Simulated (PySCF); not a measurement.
```xyz
2

Li    0.0000    0.0000   -2.4076
At    0.0000    0.0000    0.0804
```

Core potentials replace the inner electrons of At.

These are results of PySCF 2.14.0, PBE0/def2-SVPD, non-relativistic Hamiltonian with scalar-relativistic core potentials where named, at a bond length of 2.488 Å, not measurements.

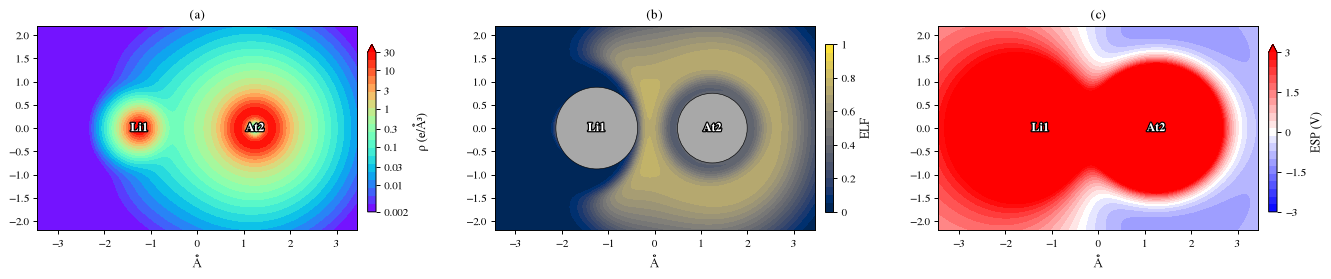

LiAt. (a) electron density; (b) ELF; (c) molecular electrostatic potential on a plane that holds the molecular axis. Grey discs cover the atomic cores in the ELF map.

**Interpret the plot.**

Atoms in the plane: Li and At. Li–At (2.49 Å): ρ is about 0.45 e/Å³ halfway; the ELF peaks at about 0.75 in the valence shell of At, 1.3 Å from its nucleus, and is about 0.70 at the midpoint. Outside the dense part of the molecule the potential is most negative (−1.3 V) near At2.
